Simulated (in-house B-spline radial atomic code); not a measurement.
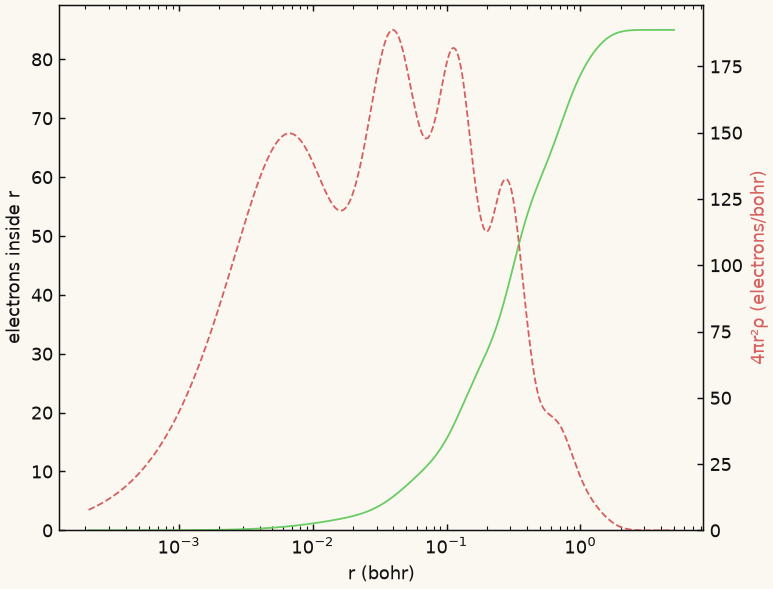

The americium ion Am¹⁰⁺; electrons: [Xe] 4f14 5d10 5f3 6s2 6p2 (high spin). The calculation used an in-house B-spline radial code at this level: scalar-relativistic (spin-free one-electron X2C) PBEsol, spin-polarised, spherical fractional occupations, Fermi nucleus, basis-set limit. Radial functions and radii carry no picture-change correction.

The plot shows the number of electrons inside radius r (solid) and the radial density 4πr²ρ (dashed).

> What does the plot show?

The count levels off at 85 electrons. Half of them lie within 0.297 bohr, 90 % within 0.962 bohr and 99 % within 1.74 bohr. The radial density has minima at 0.016, 0.071 and 0.20 bohr, where the count stands at 2.0, 10.9 and 30.3; these part the shells that the density resolves.

The calculation behind this needed 0.41 s on one thread (processor not recorded).
